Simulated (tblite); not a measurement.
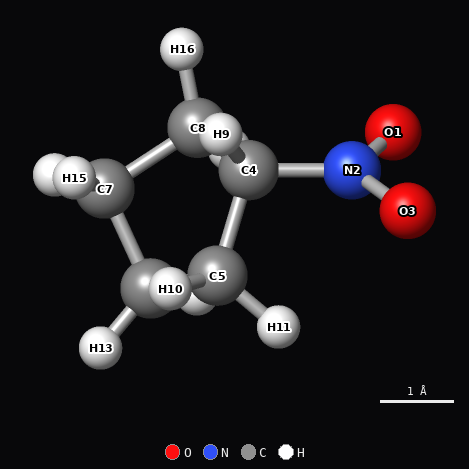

The input geometry (ball-and-stick view, seen at a tilt; atoms are numbered from 1 in the order of the input). Bond lengths as drawn: C–C 1.48 to 1.54 Å, C–H 1.08 to 1.12 Å, C–N 1.43 Å and N–O 1.26 to 1.41 Å.

**Geometry relaxation, with input and output: C5H9NO2 (part 1 of 4)**

- system: C5H9NO2, SMILES O=[N+]([O-])C1CCCC1
- method: GFN2-xTB geometry optimisation, gas phase (tblite 0.8.0)

The input:
```
{"job": {"kind": "relax", "xc": "GFN2-xTB", "basis": "xTB"}, "charge": 0, "multiplicity": 1}
O      2.134500     1.573700    -0.789400
N      2.017400     0.482200    -0.174200
O      3.110400    -0.409200    -0.109300
C      0.781900     0.173500     0.472400
C      0.280600    -1.125000    -0.146000
C     -1.108200    -0.751100    -0.707700
C     -1.513000     0.218500     0.391900
C     -0.307000     1.167900     0.310100
H      0.910200    -0.033100     1.570200
H      0.077100    -1.893900     0.629900
H      0.931400    -1.503100    -0.955900
H     -0.954500    -0.172300    -1.651000
H     -1.754000    -1.611300    -0.818900
H     -2.466600     0.693500     0.236200
H     -1.413100    -0.316400     1.357200
H     -0.345100     1.944500     1.099800
H     -0.388900     1.573600    -0.725200
```

The first line tells a small driver script what to run in tblite; the rest is the geometry in Å.

Command:
```bash
OMP_NUM_THREADS=1 python <driver script> task.json out
```

The program's output:
```
step      E/eV     max force
  0    -713.32495    7.218
  1    -714.43213    2.357
  2    -714.45840    4.475
  3    -714.57214    0.646
  4    -714.62239    0.530
  5    -714.69476    1.024
  6    -714.72351    0.813
  7    -714.74846    0.360
  8    -714.75970    0.327
  9    -714.77186    0.386
 10    -714.78568    0.397
 11    -714.80333    0.360
 12    -714.82259    0.420
 13    -714.84309    0.332
 14    -714.86221    0.347
 15    -714.87656    0.285
 16    -714.88557    0.224
 17    -714.89150    0.220
 18    -714.89637    0.199
 19    -714.90029    0.128
 20    -714.90296    0.097
 21    -714.90466    0.092
 22    -714.90586    0.095
 23    -714.90674    0.082
 24    -714.90736    0.053
 25    -714.90782    0.047
 26    -714.90825    0.052
 27    -714.90871    0.051
 28    -714.90913    0.043
 29    -714.90945    0.037
 30    -714.90971    0.041
 31    -714.90996    0.053
 32    -714.91025    0.050
 33    -714.91054    0.040
 34    -714.91076    0.033
 35    -714.91093    0.033
 36    -714.91108    0.030
 37    -714.91127    0.034
 38    -714.91154    0.043
 39    -714.91183    0.045
 40    -714.91211    0.042
 41    -714.91237    0.041
 42    -714.91267    0.043
 43    -714.91308    0.056
 44    -714.91360    0.058
 45    -714.91427    0.076
 46    -714.91522    0.086
 47    -714.91670    0.088
 48    -714.91876    0.120
 49    -714.92088    0.114
 50    -714.92333    0.119
 51    -714.92572    0.131
 52    -714.92796    0.174
 53    -714.93030    0.199
 54    -714.93381    0.151
 55    -714.93828    0.075
 56    -714.93960    0.073
 57    -714.94058    0.081
 58    -714.94140    0.086
 59    -714.94221    0.077
 60    -714.94328    0.052
 61    -714.94380    0.064
 62    -714.94448    0.069
 63    -714.94487    0.050
 64    -714.94517    0.033
 65    -714.94534    0.030
 66    -714.94547    0.025
 67    -714.94559    0.023
 68    -714.94572    0.024
 69    -714.94581    0.022
 70    -714.94589    0.021
 71    -714.94594    0.017
 72    -714.94599    0.015
 73    -714.94602    0.017
 74    -714.94605    0.013
 75    -714.94607    0.013
 76    -714.94610    0.014
 77    -714.94613    0.017
 78    -714.94619    0.022
 79    -714.94626    0.023
 80    -714.94633    0.024
 81    -714.94642    0.028
 82    -714.94657    0.042
 83    -714.94684    0.058
 84    -714.94725    0.072
 85    -714.94779    0.094
 86    -714.94779    0.272
 87    -714.94875    0.122
 88    -714.94955    0.058
 89    -714.95025    0.105
 90    -714.95101    0.197
 91    -714.95159    0.110
 92    -714.95234    0.115
 93    -714.95292    0.091
 94    -714.95332    0.102
 95    -714.95369    0.098
 96    -714.95392    0.038
 97    -714.95412    0.045
 98    -714.95426    0.030
 99    -714.95438    0.034
100    -714.95450    0.046
101    -714.95462    0.043
102    -714.95470    0.030
103    -714.95474    0.011
104    -714.95475    0.008
```

Trajectory as extended XYZ (Å, eV, eV/Å), 47 of the 105 frames kept, from step=0 to step=104:
```
17
Properties=species:S:1:pos:R:3:forces:R:3 step=0 energy=-713.32495
O     2.1345    1.5737   -0.7894   -0.2280  -3.0580   1.5880
N     2.0174    0.4822   -0.1742    6.0750  -0.2760  -1.2250
O     3.1104   -0.4092   -0.1093   -5.8160   4.2720  -0.1410
C     0.7819    0.1735    0.4724    1.2450  -1.1040   1.0250
C     0.2806   -1.1250   -0.1460   -0.9820  -1.4420  -0.8230
C    -1.1082   -0.7511   -0.7077    0.6990   0.4570  -0.0510
C    -1.5130    0.2185    0.3919    0.3800  -0.1670   0.2370
C    -0.3070    1.1679    0.3101   -1.6510   0.9930  -0.2290
H     0.9102   -0.0331    1.5702    0.5350   0.3480  -0.8000
H     0.0771   -1.8939    0.6299    0.6520   0.2430  -0.5660
H     0.9314   -1.5031   -0.9559   -0.1400  -0.0320   0.6870
H    -0.9545   -0.1723   -1.6510   -0.5080  -0.7700   0.4550
H    -1.7540   -1.6113   -0.8189   -0.0720   0.0020  -0.2280
H    -2.4666    0.6935    0.2362   -0.2580   0.1110   0.1870
H    -1.4131   -0.3164    1.3572   -0.8020   0.3560  -0.3570
H    -0.3451    1.9445    1.0998    0.2400  -0.2470  -0.6930
H    -0.3889    1.5736   -0.7252    0.6310   0.3160   0.9350
17
Properties=species:S:1:pos:R:3:forces:R:3 step=2 energy=-714.45840
O     2.1398    1.5291   -0.7709    0.3200  -0.7010   0.3040
N     2.1215    0.4594   -0.1760   -3.0220   3.2860  -0.3150
O     2.9879   -0.3156   -0.1138    2.1250  -1.9980   0.2860
C     0.8089    0.1496    0.4819   -0.0450  -0.1240  -0.1710
C     0.2625   -1.1494   -0.1629    0.0630   0.0060  -0.0310
C    -1.0975   -0.7480   -0.7066   -0.1140  -0.0860   0.1150
C    -1.5100    0.2192    0.3933   -0.0970   0.0060  -0.1010
C    -0.3330    1.1767    0.3093    0.2670  -0.3320   0.0790
H     0.9293   -0.0244    1.5549    0.5510   0.1110  -0.1150
H     0.0949   -1.8929    0.6158    0.3510  -0.2330  -0.1990
H     0.9297   -1.5081   -0.9401    0.0820  -0.3070   0.0910
H    -0.9689   -0.1925   -1.6418   -0.3040  -0.3520   0.0090
H    -1.7539   -1.6067   -0.8256   -0.0480   0.0880  -0.1450
H    -2.4714    0.6942    0.2423   -0.1240   0.0090   0.0970
H    -1.4373   -0.3074    1.3501   -0.6030   0.1570  -0.0430
H    -0.3390    1.9422    1.0831    0.1410   0.0700  -0.2140
H    -0.3704    1.5867   -0.7029    0.4570   0.4020   0.3510
17
Properties=species:S:1:pos:R:3:forces:R:3 step=5 energy=-714.69476
O     2.1617    1.5375   -0.7771   -0.2310   0.3850   0.0630
N     2.0714    0.5075   -0.1624    0.7550  -0.5730  -0.3870
O     2.9681   -0.3163   -0.0950   -0.4000   0.2810   0.2370
C     0.8055    0.1413    0.4731   -0.0960   0.1620   0.0940
C     0.2648   -1.1582   -0.1706    0.0720  -0.0310   0.0550
C    -1.1044   -0.7573   -0.6969   -0.0420  -0.1170  -0.0460
C    -1.5210    0.2224    0.3851   -0.0960   0.0530   0.0130
C    -0.3221    1.1560    0.3183   -0.1870   0.2410   0.0180
H     0.9899   -0.0136    1.5385    0.2910  -0.0630  -0.0240
H     0.1337   -1.9164    0.5952    0.1410  -0.1890   0.0370
H     0.9387   -1.5384   -0.9294    0.0750  -0.0930  -0.1120
H    -1.0019   -0.2294   -1.6421   -0.1030  -0.0410  -0.1510
H    -1.7618   -1.6020   -0.8394   -0.1840  -0.2160   0.0650
H    -2.4844    0.6970    0.2501   -0.0760   0.1240  -0.1620
H    -1.5023   -0.2913    1.3465   -0.2900   0.0260   0.0770
H    -0.3227    1.9462    1.0617    0.1080  -0.0190   0.1990
H    -0.3202    1.6269   -0.6654    0.2650   0.0690   0.0240
17
Properties=species:S:1:pos:R:3:forces:R:3 step=7 energy=-714.74846
O     2.1621    1.5586   -0.7753   -0.1220  -0.0260   0.1210
N     2.0702    0.5157   -0.1760    0.1040  -0.0900  -0.1350
O     2.9489   -0.3097   -0.0728    0.1820   0.1030  -0.0250
C     0.8007    0.1445    0.4716    0.0990   0.0000  -0.0480
C     0.2697   -1.1650   -0.1718   -0.0230  -0.0260   0.0270
C    -1.1109   -0.7688   -0.6941   -0.0390  -0.0750  -0.0330
C    -1.5328    0.2268    0.3806   -0.0730   0.0350  -0.0360
C    -0.3258    1.1569    0.3247   -0.0850   0.1250   0.0480
H     1.0392   -0.0113    1.5278    0.0800  -0.0650  -0.0410
H     0.1627   -1.9392    0.5860    0.0260  -0.0230   0.0640
H     0.9468   -1.5586   -0.9295   -0.0450   0.1200  -0.0650
H    -1.0255   -0.2523   -1.6502    0.0000  -0.0080  -0.0480
H    -1.7761   -1.6116   -0.8419   -0.0740  -0.1570   0.1950
H    -2.4957    0.7061    0.2435   -0.0070   0.1240  -0.2840
H    -1.5540   -0.2803    1.3482   -0.0830   0.0440   0.0040
H    -0.3082    1.9478    1.0637    0.0060  -0.0240   0.3590
H    -0.2784    1.6524   -0.6446    0.0540  -0.0580  -0.1050
17
Properties=species:S:1:pos:R:3:forces:R:3 step=9 energy=-714.77186
O     2.1540    1.5675   -0.7683    0.0400  -0.1400  -0.0060
N     2.0752    0.5120   -0.1889   -0.2560   0.2300   0.1750
O     2.9568   -0.3022   -0.0665    0.2990   0.0300  -0.1660
C     0.8029    0.1461    0.4685    0.0200  -0.1380  -0.0510
C     0.2704   -1.1685   -0.1700   -0.0730   0.0040  -0.0230
C    -1.1163   -0.7773   -0.6946   -0.0340   0.0080   0.0690
C    -1.5412    0.2306    0.3763    0.0130   0.0450  -0.0830
C    -0.3307    1.1648    0.3304    0.1410  -0.1080   0.0570
H     1.0621   -0.0150    1.5210    0.0010  -0.0300  -0.0780
H     0.1746   -1.9488    0.5872    0.0000   0.0740   0.0030
H     0.9467   -1.5578   -0.9344   -0.0930   0.1410  -0.0080
H    -1.0340   -0.2615   -1.6562   -0.0070  -0.1100   0.0720
H    -1.7861   -1.6257   -0.8292    0.0510   0.0040   0.1860
H    -2.5001    0.7179    0.2213    0.0550   0.0650  -0.2500
H    -1.5783   -0.2731    1.3487   -0.0570   0.1030  -0.0980
H    -0.3028    1.9454    1.0882   -0.0490  -0.1370   0.1360
H    -0.2602    1.6575   -0.6433   -0.0520  -0.0400   0.0640
17
Properties=species:S:1:pos:R:3:forces:R:3 step=11 energy=-714.80333
O     2.1433    1.5731   -0.7601    0.0480   0.0420  -0.1550
N     2.0770    0.5122   -0.1936   -0.0320   0.1570   0.1820
O     2.9827   -0.2801   -0.0717   -0.0210   0.0580  -0.1410
C     0.8075    0.1377    0.4620   -0.0500  -0.0950   0.0830
C     0.2653   -1.1731   -0.1691   -0.0110   0.0370  -0.0240
C    -1.1263   -0.7889   -0.6894    0.0110   0.0710   0.1390
C    -1.5519    0.2408    0.3634    0.0900   0.0660  -0.0580
C    -0.3276    1.1683    0.3430    0.1820  -0.2650   0.0230
H     1.0935   -0.0242    1.5056   -0.0880  -0.0610   0.0280
H     0.1906   -1.9559    0.5897   -0.0410   0.0970  -0.0590
H     0.9383   -1.5439   -0.9435   -0.0800   0.0420  -0.0320
H    -1.0462   -0.2838   -1.6589   -0.0380  -0.1940   0.1070
H    -1.7962   -1.6458   -0.7938    0.1110   0.1430   0.1220
H    -2.5004    0.7408    0.1666    0.1560   0.0060  -0.1400
H    -1.6174   -0.2537    1.3408   -0.0790   0.1490  -0.1500
H    -0.2995    1.9282    1.1344   -0.0540  -0.2810  -0.2180
H    -0.2398    1.6603   -0.6352   -0.1060   0.0260   0.2940
17
Properties=species:S:1:pos:R:3:forces:R:3 step=14 energy=-714.86221
O     2.1248    1.5940   -0.7630   -0.1350   0.1880  -0.0780
N     2.0817    0.5356   -0.1912    0.2010  -0.1030  -0.2390
O     3.0184   -0.2275   -0.0943   -0.2480  -0.0040   0.0460
C     0.8192    0.1131    0.4613    0.1360   0.1420   0.1170
C     0.2591   -1.1787   -0.1704    0.1860   0.0350   0.0210
C    -1.1416   -0.8062   -0.6621    0.1280  -0.0290  -0.0270
C    -1.5637    0.2688    0.3310    0.0330  -0.0630   0.0320
C    -0.3060    1.1415    0.3716   -0.1220   0.0020  -0.0290
H     1.1488   -0.0537    1.4855   -0.1750  -0.1490   0.2600
H     0.2204   -1.9627    0.5841   -0.0780  -0.0420  -0.0300
H     0.9130   -1.5182   -0.9681    0.0140  -0.1240  -0.1250
H    -1.0805   -0.3587   -1.6540   -0.0220  -0.0750  -0.0810
H    -1.8050   -1.6672   -0.7078   -0.0170   0.0370   0.0710
H    -2.4774    0.7897    0.0406    0.2070   0.0650  -0.0010
H    -1.7167   -0.1926    1.3077   -0.0980   0.0750   0.0450
H    -0.2963    1.8574    1.1945    0.0100  -0.0610  -0.0890
H    -0.2051    1.6773   -0.5754   -0.0210   0.1070   0.1070
17
Properties=species:S:1:pos:R:3:forces:R:3 step=16 energy=-714.88557
O     2.1084    1.6148   -0.7707   -0.0720  -0.0460  -0.0140
N     2.0869    0.5514   -0.2030   -0.1320   0.0080  -0.0430
O     3.0249   -0.2038   -0.1044    0.0000  -0.0320  -0.0530
C     0.8332    0.1080    0.4682    0.0390   0.0450  -0.0020
C     0.2686   -1.1794   -0.1706    0.1000  -0.0240  -0.0320
C    -1.1412   -0.8173   -0.6484    0.0770  -0.0720  -0.0750
C    -1.5672    0.2792    0.3151    0.0240  -0.0800   0.0140
C    -0.2995    1.1246    0.3857   -0.0390   0.1340   0.0300
H     1.1671   -0.0788    1.4917   -0.1510  -0.0540   0.0920
H     0.2322   -1.9694    0.5774   -0.0150  -0.0490  -0.0300
H     0.9008   -1.5146   -0.9888    0.0580  -0.1040  -0.0390
H    -1.1015   -0.4063   -1.6560    0.0150  -0.0180  -0.0860
H    -1.8097   -1.6744   -0.6576    0.0020  -0.0410   0.0540
H    -2.4502    0.8199   -0.0256    0.1490   0.0710   0.0210
H    -1.7787   -0.1537    1.2923   -0.0590   0.0200   0.0700
H    -0.2939    1.8157    1.2185   -0.0060   0.1460   0.1700
H    -0.1872    1.6960   -0.5337    0.0090   0.0960  -0.0790
17
Properties=species:S:1:pos:R:3:forces:R:3 step=18 energy=-714.89637
O     2.0953    1.6209   -0.7762   -0.0350  -0.0850  -0.0380
N     2.0846    0.5563   -0.2104   -0.1380   0.0090   0.1430
O     3.0257   -0.1950   -0.1140    0.0330  -0.0110  -0.1020
C     0.8404    0.1091    0.4726   -0.1150  -0.0500  -0.0210
C     0.2792   -1.1806   -0.1728   -0.0450  -0.0400  -0.0560
C    -1.1353   -0.8254   -0.6467   -0.0090   0.0010  -0.0040
C    -1.5651    0.2790    0.3095    0.0720   0.0330   0.0010
C    -0.2983    1.1253    0.3936    0.0730   0.0720   0.0630
H     1.1604   -0.0939    1.5017   -0.0850   0.0380  -0.0780
H     0.2342   -1.9739    0.5726    0.0560  -0.0170  -0.0460
H     0.8993   -1.5192   -1.0007    0.0850  -0.0530   0.0500
H    -1.1080   -0.4274   -1.6619    0.0210  -0.0350  -0.0110
H    -1.8099   -1.6791   -0.6319    0.0610  -0.0430   0.0070
H    -2.4265    0.8371   -0.0526    0.0480   0.0340   0.0100
H    -1.8063   -0.1358    1.2894   -0.0070  -0.0080  -0.0120
H    -0.2944    1.8057    1.2380   -0.0190   0.1110   0.1010
H    -0.1824    1.7091   -0.5202    0.0030   0.0440  -0.0070
17
Properties=species:S:1:pos:R:3:forces:R:3 step=20 energy=-714.90296
O     2.0854    1.6169   -0.7810   -0.0680   0.0010  -0.0270
N     2.0776    0.5568   -0.2077    0.0140  -0.0590   0.0380
O     3.0228   -0.1927   -0.1245   -0.0330  -0.0200  -0.0270
C     0.8375    0.1085    0.4743   -0.0660  -0.0300  -0.0050
C     0.2832   -1.1834   -0.1774   -0.0530  -0.0040  -0.0090
C    -1.1312   -0.8289   -0.6480   -0.0400   0.0530   0.0320
C    -1.5587    0.2795    0.3087    0.0160   0.0840   0.0040
C    -0.2954    1.1324    0.4002    0.0320  -0.0090   0.0230
H     1.1464   -0.0987    1.5048   -0.0250   0.0320  -0.0650
H     0.2367   -1.9773    0.5672    0.0630  -0.0130  -0.0290
H     0.9059   -1.5270   -1.0029    0.0650   0.0090   0.0680
H    -1.1080   -0.4370   -1.6666    0.0090  -0.0340   0.0270
H    -1.8052   -1.6832   -0.6221    0.0580  -0.0200  -0.0140
H    -2.4106    0.8462   -0.0593   -0.0240   0.0150  -0.0120
H    -1.8157   -0.1299    1.2890    0.0460  -0.0080  -0.0730
H    -0.2961    1.8115    1.2513    0.0000   0.0010  -0.0290
H    -0.1818    1.7184   -0.5161    0.0070   0.0010   0.0970
```

Cost: the GFN2-xTB geometry optimisation behind this (17 atoms in its input) took 0.47 s (wall time) on one thread of Arm Neoverse V2, with a peak memory of 0.18 GiB. The host was shared, so the time is rough.
